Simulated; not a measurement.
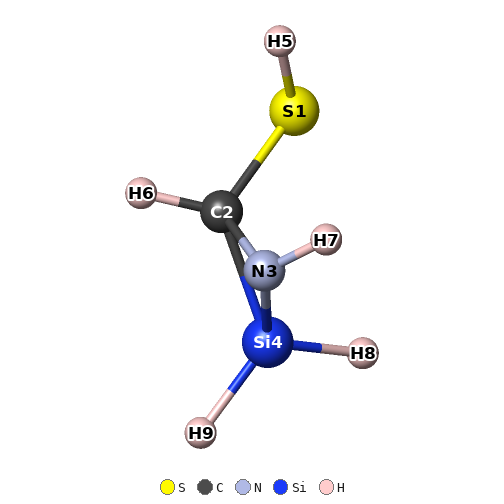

Harmonic vibrations computed with RKS PBE0-D4/def2-TZVP at a stationary point of the same level.

Is this a minimum or a saddle point?

Answer. A minimum: no imaginary frequency, and the lowest mode lies at 193 cm⁻¹.

List the wavenumbers.

Answer. 21 modes: 193, 289, 345, 440, 547, 636, 676, 716, 735, 807, 918, 941, 1037, 1099, 1155, 1265, 2260, 2279, 2659, 3141, 3600 cm⁻¹.

The PBE0-D4/def2-TZVP vibrational analysis behind this (9 atoms in its input) needed 2.7 min on 2 threads of Arm Neoverse V1. The host was shared, and the program was a development build.
